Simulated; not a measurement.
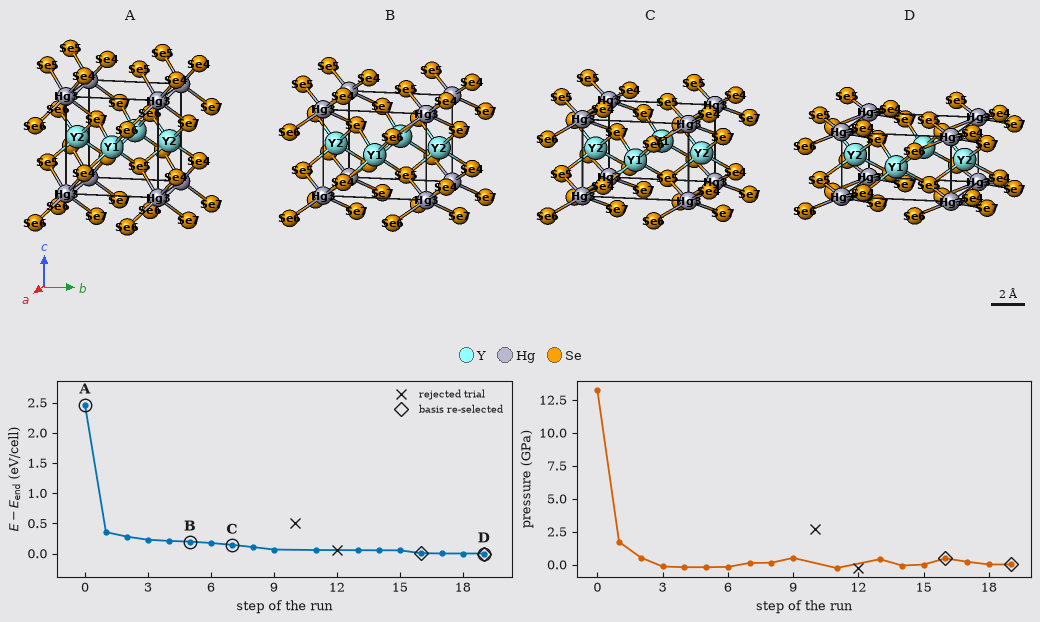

Frames of a relaxation of solid Y2HgSe4 (built on the Cu2HgI4-111 type type), marked on the history of the run. A ball-and-stick model of the cell of the calculation, seen slightly off an axis.

The calculation used DFT, PBEsol, plane waves, PAW. Settings: plane-wave cutoff 420 eV; k-point mesh 4 × 4 × 4; occupations fermi dirac; smearing width 0.03 eV; no spin polarisation; cell and atoms relaxed; force threshold 0.01 eV/Å; at most 120 steps.

> What happens along the run?

The largest moves relative to the cell, 0.42 Å, are those of Se4, Se5, Se6 and Se7. Se4 goes along −c. Hg and Y stay in place. The drawn cell changes as follows: a = b 5.763 → 6.848 Å (+18.8 %), c 6.005 → 3.991 Å (−33.5 %); the volume changes by −6.1 %. Some distances before and after: Y1–Se4 2.476 → 2.777 Å, Hg3–Se4 2.701 → 2.646 Å. Among the angles between lasting bonds that change: Se4–Hg3–Se5 107.2° → 151.9°, Se4–Hg3–Se6 110.6° → 93.4°, Y1–Se4–Hg3 106.9° → 93.9°. The space group stays P-42m (No. 111). The energy falls by 2.467 eV per cell of the calculation in 15 accepted moves (19 points after the start). Largest force component: 3 eV/Å at the start, 0.00061 eV/Å at the end. Pressure: 13.27 GPa at the start and 0.01 GPa at the end. The line search rejected the trial steps at points 10, 12 of the run. The SCF was repeated twice at an unchanged geometry on a basis and grid sized afresh for the cell, which shifted the energy by 47.3 meV per cell of the calculation at most. Cost: 110 s on 4 threads of Arm Neoverse V1, on a shared host, peak memory 0.65 GiB. From step 0 to 5: Se atoms move most (0.24 Å), volume +11.5 %, energy −2.271 eV per cell of the calculation. From step 5 to 7: Se atoms move most (0.06 Å), volume −5.9 %, energy −53.1 meV per cell of the calculation. From step 7 to 19: Se atoms move most (0.20 Å), volume −10.5 %, energy −0.143 eV per cell of the calculation.
